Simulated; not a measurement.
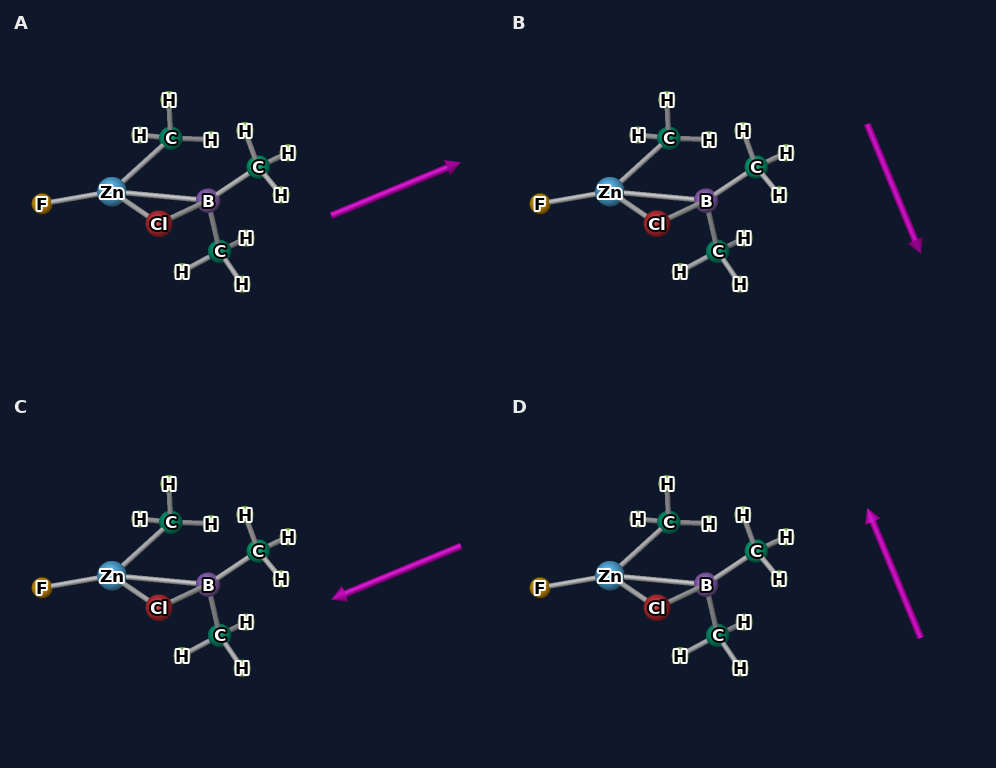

The same molecule four times, each with an arrow. Geometry: start. Level of theory: RKS PBE0-D4/def2-SVP.

### Which arrow points along the dipole moment, from the negative to the positive end?

A. The dipole moment is 3.12 D.

Timing: the PBE0-D4/def2-SVP run behind this (16 atoms in its input) took 2.1 min of wall time on one NVIDIA H100 GPU, with 4 threads of AMD EPYC 7R13. The host and GPU were shared, and the program was a development build.
